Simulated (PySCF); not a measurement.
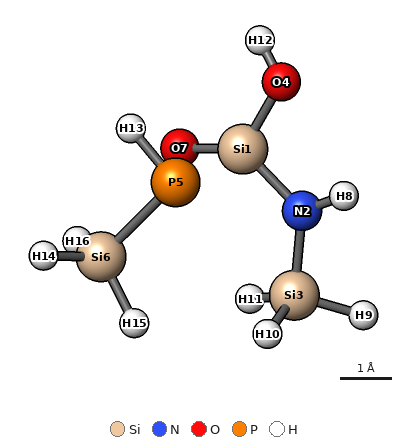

The starting structure (ball-and-stick view, seen at a tilt; atoms are numbered from 1 in the order of the input). Sticks are drawn by distance; a stretched bond gets none, so the picture shows separate pieces.

## Geometry relaxation of Si3PNH9O2

Si3PNH9O2, multiplicity 2, computed with PBE0-D3(BJ)/def2-SVP geometry optimisation, gas phase (PySCF 2.14.0).

## The input
```
{"job": {"xc": "PBE0", "basis": "def2-SVP", "d3": "d3bj", "grid": 2, "kind": "geom", "shake": 0.01}, "charge": 0, "multiplicity": 2}
Si     1.410018     0.486450    -0.168833
N      1.167527    -1.096264    -0.741182
Si    -0.209510    -1.749080    -1.584573
O      2.887299     0.453914     0.523931
P     -0.078185     0.414233     1.795918
Si    -2.090317     0.992886     1.008684
O      0.726950     1.764974    -0.709333
H      1.872651    -1.736738    -0.393379
H      0.342131    -2.902085    -2.274048
H     -1.226962    -2.183215    -0.613169
H     -0.720828    -0.714955    -2.448922
H      3.286038     1.281720     0.727852
H      0.224532     1.716344     2.205051
H     -2.845783     1.519827     2.171523
H     -2.725936    -0.263246     0.559563
H     -2.031075     2.003919    -0.036938
```

The first line tells a small driver script what to run in PySCF; the rest is the geometry in Å.

Launch command:
```bash
OMP_NUM_THREADS=1 python <driver script> task.json out
```

## The program's output
```
step   0  E = -1419.26233437  max force = 0.023585
step   1  E = -1419.27293771  max force = 0.015076
step   2  E = -1419.27484765  max force = 0.012205
step   3  E = -1419.27631400  max force = 0.006021
step   4  E = -1419.27713611  max force = 0.004019
step   5  E = -1419.27769989  max force = 0.002112
step   6  E = -1419.27863773  max force = 0.005397
step   7  E = -1419.27916602  max force = 0.003500
step   8  E = -1419.27959449  max force = 0.001084
step   9  E = -1419.27968873  max force = 0.000762
step  10  E = -1419.27971214  max force = 0.000965
step  11  E = -1419.27972560  max force = 0.000427
optimisation converged
```

## Trajectory as extended XYZ (Å, eV, eV/Å), 12 frames, from step=0 to step=11
```
16
Properties=species:S:1:pos:R:3:forces:R:3 step=0 energy=-38620.09524
Si    1.4100    0.4864   -0.1688   -0.1927  -1.2128   0.8095
N     1.1675   -1.0963   -0.7412    0.2640   0.3885  -0.2072
Si   -0.2095   -1.7491   -1.5846    0.7665  -0.0726   0.8804
O     2.8873    0.4539    0.5239    0.1420  -0.9463  -0.1906
P    -0.0782    0.4142    1.7959    0.4609  -0.0772  -0.6159
Si   -2.0903    0.9929    1.0087   -0.1568  -0.2284   0.4085
O     0.7269    1.7650   -0.7093   -0.5610   0.6875  -0.1785
H     1.8726   -1.7367   -0.3934    0.0314  -0.1896  -0.0363
H     0.3421   -2.9021   -2.2740   -0.0190  -0.6922  -0.5821
H    -1.2270   -2.1832   -0.6132   -0.4907  -0.1851   0.1339
H    -0.7208   -0.7150   -2.4489   -0.4570   0.5824  -0.6293
H     3.2860    1.2817    0.7278    0.4839   1.0492   0.2737
H     0.2245    1.7163    2.2050    0.0725   0.6233   0.4267
H    -2.8458    1.5198    2.1715   -0.1769   0.0580   0.1721
H    -2.7259   -0.2632    0.5596   -0.1837  -0.1634  -0.1900
H    -2.0311    2.0039   -0.0369    0.0167   0.3787  -0.4751
16
Properties=species:S:1:pos:R:3:forces:R:3 step=1 energy=-38620.38378
Si    1.4094    0.4149   -0.1050   -0.0827  -0.5461   0.7753
N     1.2221   -1.1517   -0.7497    0.0255   0.1578  -0.1292
Si   -0.1404   -1.8105   -1.6243    0.1500  -0.0762   0.2828
O     2.9256    0.4153    0.5417    0.1135   0.0456  -0.1629
P    -0.0801    0.5282    1.8040    0.2598   0.3302  -0.3559
Si   -2.1392    1.0763    1.0516   -0.0349  -0.1228   0.0776
O     0.6665    1.6954   -0.6172   -0.1953   0.2198  -0.1335
H     1.9386   -1.8006   -0.4351    0.0144  -0.0536  -0.0473
H     0.3573   -2.9563   -2.4248    0.0048  -0.1151  -0.1484
H    -1.1997   -2.3170   -0.7003   -0.0899  -0.0238  -0.0017
H    -0.7129   -0.7482   -2.4758   -0.1004   0.1442  -0.1409
H     3.3133    1.2749    0.7304   -0.0468   0.0292   0.0333
H     0.2172    1.8588    2.2262    0.0373  -0.0494   0.1062
H    -2.8890    1.6223    2.2228   -0.0159  -0.0140   0.0292
H    -2.7946   -0.1893    0.6157   -0.0293  -0.0098  -0.0773
H    -2.1057    2.0761   -0.0380   -0.0103   0.0841  -0.1073
16
Properties=species:S:1:pos:R:3:forces:R:3 step=2 energy=-38620.43575
Si    1.4075    0.3955   -0.0674   -0.0769  -0.3983   0.6276
N     1.2208   -1.1624   -0.7359    0.0593   0.0682  -0.0693
Si   -0.1580   -1.8087   -1.5982    0.0268  -0.0181   0.0483
O     2.9381    0.4396    0.5435    0.0849  -0.0233  -0.1800
P    -0.0553    0.5505    1.8100    0.0983   0.2256  -0.2190
Si   -2.1148    1.0676    1.0207   -0.0123  -0.0101  -0.0266
O     0.6403    1.6649   -0.5873   -0.1554   0.2280  -0.1683
H     1.9473   -1.8171   -0.4560   -0.0056  -0.0307  -0.0430
H     0.3149   -2.9300   -2.4630   -0.0039   0.0145  -0.0204
H    -1.2090   -2.3497   -0.6780    0.0056  -0.0016  -0.0130
H    -0.7599   -0.7170   -2.4117   -0.0077   0.0004  -0.0056
H     3.2965    1.3136    0.7249   -0.0411   0.0162   0.0267
H     0.2419    1.8735    2.2548    0.0273  -0.0502   0.0494
H    -2.8990    1.5853    2.1840   -0.0013  -0.0307   0.0086
H    -2.7436   -0.2004    0.5459    0.0223   0.0084  -0.0334
H    -2.0793    2.0834   -0.0642   -0.0204   0.0017   0.0178
16
Properties=species:S:1:pos:R:3:forces:R:3 step=3 energy=-38620.47565
Si    1.3496    0.3641    0.0264    0.2698  -0.2501  -0.1890
N     1.2226   -1.1746   -0.7014   -0.3096  -0.1780  -0.0471
Si   -0.1497   -1.8410   -1.5595   -0.0991   0.0647  -0.1922
O     2.9314    0.4151    0.4858    0.0944   0.2320   0.0536
P    -0.0440    0.6228    1.8326   -0.2975  -0.0266   0.2166
Si   -2.0933    1.1126    0.9805    0.0317   0.1031  -0.1328
O     0.5581    1.6203   -0.5376   -0.0112   0.0837  -0.0936
H     1.9883   -1.8142   -0.4985   -0.0065   0.0908   0.0111
H     0.3352   -2.8558   -2.5538   -0.0049   0.0946   0.1138
H    -1.1460   -2.5172   -0.6643    0.0653   0.0073  -0.0044
H    -0.8532   -0.7215   -2.2679    0.0871  -0.1255   0.1042
H     3.2731    1.2989    0.6540    0.0465  -0.0065   0.0677
H     0.2758    1.9121    2.3459    0.0600  -0.0018  -0.0726
H    -2.9496    1.5067    2.1426    0.0131  -0.0438  -0.0061
H    -2.6401   -0.1405    0.3774    0.0803  -0.0011   0.0300
H    -2.0698    2.2008   -0.0399   -0.0195  -0.0427   0.1407
16
Properties=species:S:1:pos:R:3:forces:R:3 step=4 energy=-38620.49802
Si    1.3751    0.3555    0.0188    0.0127   0.0432  -0.1089
N     1.1995   -1.1813   -0.7062    0.0938  -0.0266   0.1159
Si   -0.1802   -1.8459   -1.5500   -0.0964   0.0779  -0.1094
O     2.9472    0.4619    0.5110   -0.0197  -0.0691  -0.0814
P    -0.0350    0.6176    1.8232   -0.2067  -0.0440   0.1677
Si   -2.0743    1.1117    0.9608    0.0675   0.0343  -0.0563
O     0.5814    1.6088   -0.5565   -0.0090   0.0369  -0.0529
H     1.9622   -1.8261   -0.5134    0.0186  -0.0103   0.0043
H     0.3025   -2.8528   -2.5449    0.0164   0.0272   0.0443
H    -1.1569   -2.5284   -0.6420    0.0392  -0.0079   0.0106
H    -0.8919   -0.7315   -2.2433    0.0334  -0.0450   0.0422
H     3.2580    1.3539    0.6958   -0.0191  -0.0179   0.0180
H     0.2916    1.9015    2.3433    0.0573   0.0201  -0.0634
H    -2.9501    1.4431    2.1265   -0.0137  -0.0327  -0.0009
H    -2.5782   -0.1343    0.3121    0.0404  -0.0080   0.0038
H    -2.0624    2.2348   -0.0132   -0.0148   0.0219   0.0666
16
Properties=species:S:1:pos:R:3:forces:R:3 step=5 energy=-38620.51336
Si    1.3693    0.3524    0.0104   -0.0503   0.0965  -0.0768
N     1.2011   -1.1891   -0.7037    0.0808   0.0002   0.1086
Si   -0.1812   -1.8585   -1.5388   -0.0323   0.0122  -0.0401
O     2.9444    0.4626    0.4925   -0.0401  -0.0546  -0.0503
P    -0.0507    0.6142    1.8253   -0.0362  -0.0361   0.0728
Si   -2.0741    1.1365    0.9555    0.0473  -0.0008  -0.0425
O     0.5739    1.6009   -0.5787   -0.0102  -0.0312   0.0287
H     1.9717   -1.8265   -0.5166   -0.0010  -0.0047   0.0002
H     0.3095   -2.8515   -2.5404    0.0035  -0.0021   0.0013
H    -1.1331   -2.5615   -0.6210    0.0126  -0.0067   0.0029
H    -0.9116   -0.7497   -2.2134    0.0076  -0.0025   0.0109
H     3.2516    1.3532    0.6896   -0.0149  -0.0105   0.0172
H     0.2968    1.8901    2.3523    0.0452   0.0233  -0.0556
H    -2.9758    1.3844    2.1222   -0.0202  -0.0262  -0.0055
H    -2.5371   -0.0845    0.2339    0.0159   0.0064  -0.0114
H    -2.0663    2.3158    0.0529   -0.0078   0.0368   0.0395
16
Properties=species:S:1:pos:R:3:forces:R:3 step=6 energy=-38620.53888
Si    1.3109    0.3393    0.0007   -0.1864   0.2222  -0.1993
N     1.1812   -1.2130   -0.6912    0.0281   0.0311   0.0481
Si   -0.1877   -1.9529   -1.4883    0.1747  -0.1080   0.1254
O     2.9034    0.4920    0.4063   -0.0581   0.0085   0.0506
P    -0.0902    0.5940    1.8385    0.2775  -0.0328   0.1015
Si   -2.0303    1.2684    0.9235   -0.0601  -0.1677  -0.1323
O     0.4634    1.5582   -0.6042    0.0680  -0.1660   0.2243
H     2.0006   -1.8004   -0.5554   -0.0120  -0.0120   0.0127
H     0.3447   -2.8486   -2.5509   -0.0247  -0.0691  -0.1007
H    -1.0026   -2.7848   -0.5495   -0.0568  -0.0046  -0.0069
H    -1.0405   -0.8871   -2.0595   -0.0789   0.0994  -0.0708
H     3.1788    1.3751    0.6710    0.0111   0.0042   0.0020
H     0.3544    1.8153    2.4209    0.0215   0.0255  -0.0386
H    -3.0669    1.1206    1.9912   -0.0376   0.0227  -0.0032
H    -2.2859    0.2558   -0.1388   -0.1069   0.0493  -0.0075
H    -2.0449    2.6567    0.4078    0.0403   0.0973  -0.0054
16
Properties=species:S:1:pos:R:3:forces:R:3 step=7 energy=-38620.55326
Si    1.3010    0.3465   -0.0094   -0.1305   0.0521  -0.0659
N     1.1825   -1.2079   -0.7000   -0.0090   0.0041  -0.0071
Si   -0.1650   -1.9659   -1.5178    0.1087  -0.0409   0.0958
O     2.8898    0.4896    0.4106   -0.0141   0.0447   0.0233
P    -0.0864    0.5815    1.8460    0.1800  -0.0055   0.0389
Si   -2.0401    1.2681    0.9494   -0.0269  -0.0456  -0.0663
O     0.4474    1.5699   -0.5816    0.0232  -0.1113   0.1155
H     2.0007   -1.7916   -0.5422   -0.0006  -0.0034   0.0105
H     0.3852   -2.8848   -2.5546   -0.0133  -0.0327  -0.0569
H    -1.0101   -2.7774   -0.5870   -0.0353  -0.0015  -0.0066
H    -1.0030   -0.9072   -2.1319   -0.0518   0.0614  -0.0441
H     3.1718    1.3711    0.6734    0.0083   0.0026   0.0071
H     0.3619    1.8143    2.4021   -0.0003   0.0147  -0.0222
H    -3.0541    1.2020    2.0474   -0.0211  -0.0018  -0.0004
H    -2.3801    0.2388   -0.0717   -0.0368   0.0190  -0.0270
H    -2.0132    2.6417    0.3895    0.0194   0.0442   0.0053
16
Properties=species:S:1:pos:R:3:forces:R:3 step=8 energy=-38620.56492
Si    1.2709    0.3370   -0.0140   -0.0017  -0.0518   0.0376
N     1.1849   -1.2215   -0.7000   -0.0123   0.0130  -0.0435
Si   -0.1526   -1.9959   -1.5184    0.0320  -0.0226   0.0183
O     2.8600    0.5205    0.3875    0.0108   0.0504  -0.0051
P    -0.0818    0.5524    1.8639    0.0557   0.0001   0.0425
Si   -2.0171    1.2950    0.9502   -0.0202   0.0107  -0.0523
O     0.3715    1.5398   -0.5507    0.0072  -0.0386   0.0099
H     2.0164   -1.7880   -0.5463   -0.0182   0.0110   0.0094
H     0.3977   -2.9036   -2.5681   -0.0043  -0.0040  -0.0175
H    -0.9897   -2.8222   -0.5929   -0.0160   0.0025  -0.0005
H    -1.0070   -0.9409   -2.1256   -0.0117   0.0144  -0.0111
H     3.1222    1.4032    0.6666    0.0005  -0.0006   0.0000
H     0.3915    1.7828    2.4059   -0.0130   0.0087  -0.0076
H    -3.0636    1.1890    2.0160   -0.0041  -0.0065   0.0103
H    -2.3633    0.3375   -0.1358   -0.0105   0.0035  -0.0055
H    -1.9513    2.7037    0.4837    0.0059   0.0098   0.0152
16
Properties=species:S:1:pos:R:3:forces:R:3 step=9 energy=-38620.56748
Si    1.2529    0.3233   -0.0083    0.0341  -0.0392   0.0354
N     1.1828   -1.2340   -0.6989    0.0049   0.0090  -0.0210
Si   -0.1416   -2.0196   -1.5281   -0.0223   0.0150  -0.0191
O     2.8427    0.5437    0.3722    0.0058   0.0082  -0.0140
P    -0.0800    0.5420    1.8819   -0.0139  -0.0091   0.0198
Si   -2.0044    1.3185    0.9573   -0.0046  -0.0008  -0.0320
O     0.3272    1.5090   -0.5368   -0.0173   0.0190  -0.0203
H     2.0206   -1.7908   -0.5465   -0.0012  -0.0073   0.0110
H     0.4172   -2.9142   -2.5865    0.0051   0.0100   0.0116
H    -0.9789   -2.8595   -0.6142    0.0043   0.0040   0.0015
H    -1.0045   -0.9673   -2.1329    0.0067  -0.0092   0.0064
H     3.0872    1.4301    0.6550   -0.0054   0.0003  -0.0020
H     0.4063    1.7713    2.4149   -0.0031   0.0060  -0.0068
H    -3.0679    1.1787    2.0040    0.0077   0.0007   0.0095
H    -2.3493    0.4097   -0.1696   -0.0069  -0.0031   0.0097
H    -1.9219    2.7478    0.5586    0.0059  -0.0034   0.0103
16
Properties=species:S:1:pos:R:3:forces:R:3 step=10 energy=-38620.56812
Si    1.2587    0.3183   -0.0048    0.0496  -0.0122   0.0324
N     1.1885   -1.2385   -0.6959    0.0131   0.0163  -0.0017
Si   -0.1444   -2.0060   -1.5284   -0.0274   0.0047  -0.0335
O     2.8473    0.5494    0.3744    0.0031  -0.0108  -0.0189
P    -0.0742    0.5413    1.8839   -0.0310  -0.0108   0.0115
Si   -2.0043    1.3034    0.9556    0.0106   0.0137  -0.0014
O     0.3295    1.4991   -0.5378   -0.0322   0.0213  -0.0266
H     2.0207   -1.8026   -0.5396   -0.0097  -0.0066   0.0059
H     0.4059   -2.9071   -2.5854    0.0044   0.0047   0.0111
H    -0.9964   -2.8338   -0.6172    0.0061   0.0013   0.0028
H    -0.9914   -0.9420   -2.1357    0.0120  -0.0125   0.0090
H     3.0859    1.4396    0.6503   -0.0048   0.0011   0.0003
H     0.4032    1.7788    2.4057   -0.0001   0.0030  -0.0057
H    -3.0584    1.1817    2.0143    0.0036  -0.0028   0.0015
H    -2.3624    0.3799   -0.1552    0.0059  -0.0038   0.0062
H    -1.9197    2.7271    0.5378   -0.0031  -0.0067   0.0072
16
Properties=species:S:1:pos:R:3:forces:R:3 step=11 energy=-38620.56848
Si    1.2570    0.3168   -0.0042    0.0196   0.0018   0.0187
N     1.1881   -1.2398   -0.6952    0.0070   0.0094   0.0010
Si   -0.1420   -2.0051   -1.5349   -0.0059   0.0016  -0.0104
O     2.8460    0.5527    0.3692    0.0011  -0.0069  -0.0112
P    -0.0748    0.5391    1.8877   -0.0043  -0.0049  -0.0066
Si   -2.0045    1.3034    0.9618    0.0073   0.0065   0.0078
O     0.3230    1.4936   -0.5399   -0.0220   0.0091  -0.0078
H     2.0175   -1.8062   -0.5332   -0.0071  -0.0079   0.0027
H     0.4154   -2.9092   -2.5849    0.0014  -0.0017   0.0025
H    -1.0005   -2.8290   -0.6264    0.0017  -0.0008   0.0002
H    -0.9819   -0.9410   -2.1493    0.0016  -0.0016   0.0013
H     3.0818    1.4440    0.6439   -0.0004   0.0029   0.0033
H     0.4030    1.7793    2.4033    0.0012  -0.0002  -0.0005
H    -3.0552    1.1801    2.0236   -0.0005  -0.0012  -0.0009
H    -2.3658    0.3814   -0.1489    0.0033  -0.0027   0.0003
H    -1.9190    2.7283    0.5494   -0.0039  -0.0034  -0.0004
```

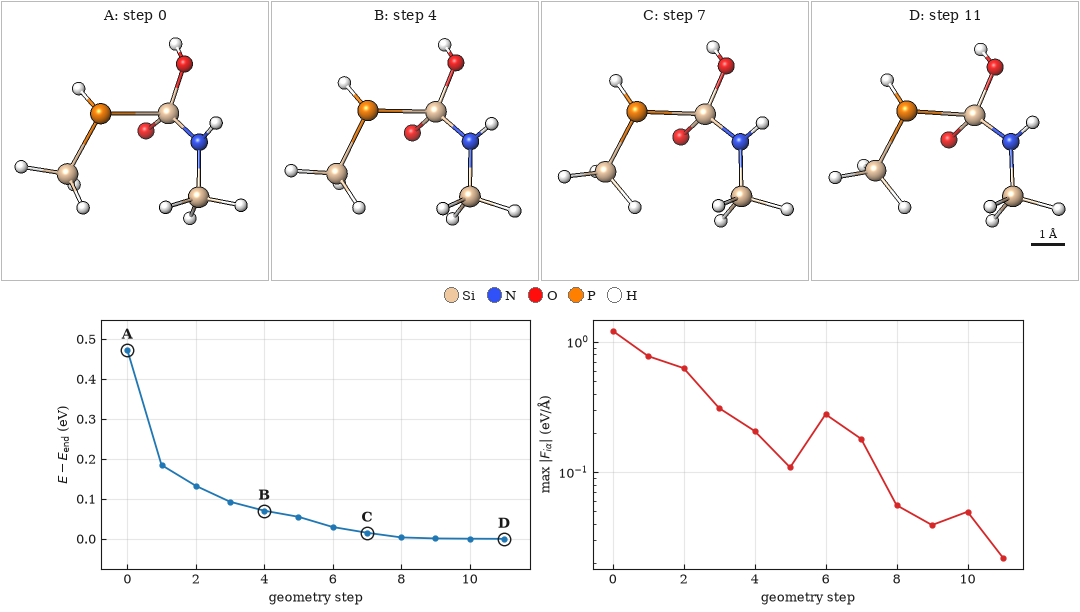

Frames of the relaxation (ball-and-stick view, seen at a tilt) above the curves, on which the letters mark them (steps are counted from 0).

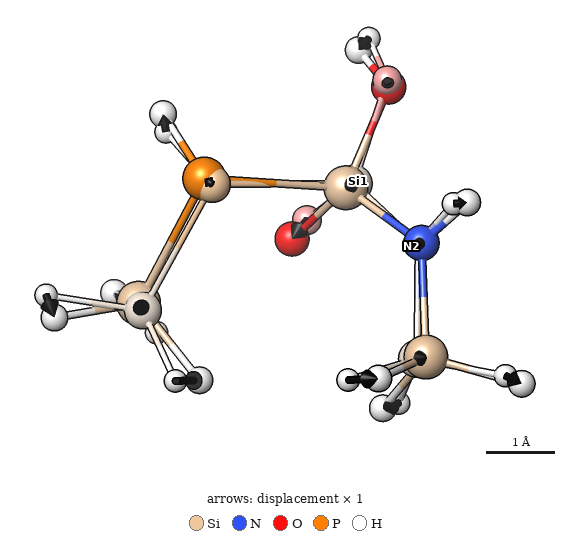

Start (faint) and end (solid) with the displacements as black arrows, at true length (ball-and-stick view, seen at a tilt). The two geometries are laid on each other by the best rigid fit. The atom that moves furthest after the best rigid fit is H15 (1.03 Å). Largest moves by element: H 1.03 Å, O 0.51 Å, Si 0.33 Å, P 0.16 Å, N 0.16 Å. Among the contacts that change: Si1–P5 2.466 → 2.324 Å, Si1–O7 1.547 → 1.595 Å, Si3–H11 1.442 → 1.488 Å, Si3–H9 1.452 → 1.494 Å. Among the angles that change: N2–Si1–P5 98.9° → 113.2°, P5–Si1–O7 92.1° → 82.4°, O4–Si1–P5 102.0° → 110.7°. The energy falls by 0.473 eV in 11 geometry steps. Largest force component: 1.2 eV/Å at the start, 0.022 eV/Å at the end. (Atoms are counted from 1 in the order of the input.)

## Key numbers

| quantity | value |
| --- | --- |
| outcome | converged |
| total energy | −1419.279726 hartree |
| ⟨S²⟩ | 0.760 |
| dipole moment | 1.82 D |
| point group | C1 |
| hardware | 1 CPU thread, shared host |
| wall time | 6.6 min |
| peak memory | 0.95 GiB |

Hardware used: one thread of Arm Neoverse V2. The machine was shared with other jobs.
